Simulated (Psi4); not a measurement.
# SrO (SMILES [O][Sr]): PBE0/def2-TZVPD (core potential, ints tolerance 1e-06, sweep point 3)

Aim: the vertical ionisation energy of SrO at PBE0/def2-TZVPD (core potential, ints tolerance 1e-06, sweep point 3), from 2 runs. 

The results are computed with Psi4 1.11.

4 further runs of the same task are left out: 4 set aside as unsound or not needed.

## Step 1: The system as given

The species is SrO (2 atoms), meant as a singlet with charge 0. SMILES: `[O][Sr]`. The coordinates come from a PBE0-D4/def2-TZVP relaxation.

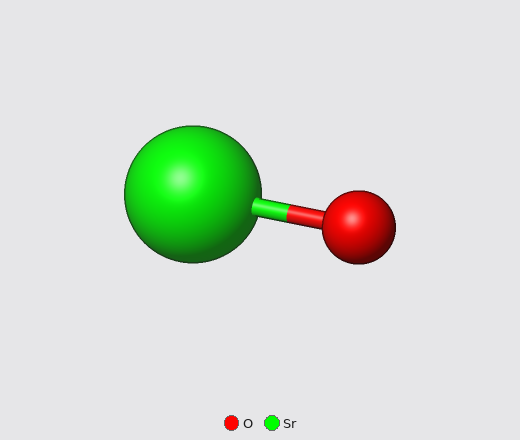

Viewed from a chosen angle; oxygen red, strontium green.

## Step 2: A single-point energy at PBE0/def2-TZVPD (core potential, ints tolerance 1e-06, sweep point 3)

osr.dat

```
memory 1600 MB

molecule system {
  0 1
  O      0.00000000     0.00000000     0.08600144
  Sr     0.00000000     0.00000000     3.69944125
  units au
  symmetry c1
}

set puream true
set scf_type direct
set dft_radial_points 99
set dft_spherical_points 590
set ints_tolerance 1e-06
set maxiter 60

E, wfn = energy("pbe0/def2-TZVPD", return_wfn=True)
```

On the command line:

```sh
$ psi4 osr.dat osr.out -n 1
```

osr.out:

```text
[...]
    !!!  WARNING: ECP capability is in beta. Please check occupations closely.  !!!
[...]
  Running in c1 symmetry.
[...]
  Nuclear repulsion =   22.139568999767011
[...]
  Multiplicity = 1
[...]
  Nalpha       = 9
  Nbeta        = 9
[...]
    Number of basis functions: 73
[...]
   @DF-RKS iter   1:  -105.24272824375238    2.00750e-01   1.59818e-02 DIIS/ADIIS
[...]
   @RKS iter  12:  -105.84726170617442   -8.86665e-09   3.94732e-07 DIIS
[...]
    Orbital Energies [Eh]
    ---------------------
    Doubly Occupied:
       1A    -19.040108     2A     -1.540921     3A     -0.887883
       4A     -0.833822     5A     -0.833822     6A     -0.679240
       7A     -0.182046     8A     -0.182046     9A     -0.168212
[...]
  @RKS Final Energy:  -105.84726170617442
   => Energetics <=
    Nuclear Repulsion Energy =             22.1395689997670111
    One-Electron Energy =                -200.2578288065629977
    Two-Electron Energy =                  82.1533208936930635
    DFT Exchange-Correlation Energy =      -9.8823227930715092
    Empirical Dispersion Energy =           0.0000000000000000
    VV10 Nonlocal Energy =                  0.0000000000000000
    Total Energy =                       -105.8472617061744216
[...]
 Multipole Moments:
 ------------------------------------------------------------------------------------
     Multipole            Electronic (a.u.)      Nuclear  (a.u.)        Total (a.u.)
 ------------------------------------------------------------------------------------
 L = 1.  Multiply by 2.5417464519 to convert [e a0] to [Debye]
 Dipole X            :         -0.0000000            0.0000000           -0.0000000
 Dipole Y            :         -0.0000000            0.0000000           -0.0000000
 Dipole Z            :         22.4027062          -18.8946732            3.5080330
 Magnitude           :                                                    3.5080330
[...]
```

Run time: 8.7 s. Hardware: 1 thread of Intel Xeon at 2.70GHz, shared host; peak memory 0.42 GiB.

## Step 3: The doublet cation at the same level

input.in

```
memory 1.6 GB

molecule system {
  1 2
  O      0.00000000     0.00000000     0.08600144
  Sr     0.00000000     0.00000000     3.69944125
  units au
  symmetry c1
}

set {
  reference            uks
  puream               true
  scf_type             direct
  dft_radial_points    99
  dft_spherical_points 590
  ints_tolerance       1e-06
  maxiter              100
}

energy("pbe0/def2-TZVPD")
print_variables()
```

On the command line:

```sh
$ psi4 -i input.in -o input.out -n 1
```

input.out:

```text
[...]
    !!!  WARNING: ECP capability is in beta. Please check occupations closely.  !!!
[...]
  Running in c1 symmetry.
[...]
  Nuclear repulsion =   22.139568999767011
[...]
  Multiplicity = 2
[...]
  Nalpha       = 9
  Nbeta        = 8
[...]
    Number of basis functions: 73
[...]
   @DF-UKS iter   1:  -105.43685861354821    6.61995e-03   8.55519e-03 DIIS/ADIIS
[...]
   @UKS iter  11:  -105.61027147603670   -6.49906e-09   4.00249e-07 DIIS
[...]
   @S^2 Observed:                7.545549391E-01
[...]
    Orbital Energies [Eh]
    ---------------------
    Alpha Occupied:
       1A    -19.395989     2A     -1.833390     3A     -1.219320
       4A     -1.114736     5A     -1.114736     6A     -1.020101
       7A     -0.566013     8A     -0.509029     9A     -0.509029
    Alpha Virtual:
      10A     -0.243651    11A     -0.181829    12A     -0.181829
      13A     -0.169711    14A     -0.169711    15A     -0.162543
      16A     -0.114232    17A     -0.114232    18A     -0.074379
      19A     -0.057408    20A     -0.031567    21A     -0.031567
      22A     -0.025586    23A     -0.025586    24A     -0.019599
      25A     -0.007820    26A     -0.007820    27A      0.026980
[...]
  @UKS Final Energy:  -105.61027147603670
   => Energetics <=
    Nuclear Repulsion Energy =             22.1395689997670111
    One-Electron Energy =                -194.8052293678198055
    Two-Electron Energy =                  76.7363330915175652
    DFT Exchange-Correlation Energy =      -9.6809441995014840
    Empirical Dispersion Energy =           0.0000000000000000
    VV10 Nonlocal Energy =                  0.0000000000000000
    Total Energy =                       -105.6102714760367007
[...]
 Multipole Moments:
 ------------------------------------------------------------------------------------
     Multipole            Electronic (a.u.)      Nuclear  (a.u.)        Total (a.u.)
 ------------------------------------------------------------------------------------
 L = 1.  Multiply by 2.5417464519 to convert [e a0] to [Debye]
 Dipole X            :          0.0000001            0.0000000            0.0000001
 Dipole Y            :          0.0000001            0.0000000            0.0000001
 Dipole Z            :         21.2980756          -18.8946732            2.4034024
 Magnitude           :                                                    2.4034024
[...]
```

Run time: 8.7 s. Hardware: 1 thread of Intel Xeon at 2.70GHz, shared host; peak memory 0.42 GiB.

## Step 4: Outcome

Level: PBE0/def2-TZVPD (core potential, ints tolerance 1e-06, sweep point 3).

| quantity | value |
| --- | --- |
| singlet SrO: total energy | -105.84726 Eh |
| singlet SrO: dipole moment | 8.92 D |
| singlet SrO: HOMO energy | -4.58 eV |
| singlet SrO: LUMO energy | -1.70 eV |
| singlet SrO: HOMO–LUMO gap | 2.88 eV |
| doublet cation: total energy | -105.61027 Eh |
| doublet cation: HOMO energy (highest over α and β) | -13.15 eV |
| doublet cation: LUMO energy (lowest over α and β) | -8.57 eV |
| doublet cation: ⟨S²⟩ | 0.755 |
| vertical ionisation energy (to the doublet cation) | 6.449 eV |

**Reading.** Removing an electron at fixed nuclei costs 6.45 eV (149 kcal/mol). −ε(HOMO) before ionisation, 4.58 eV, is 1.87 eV below this ionisation energy.
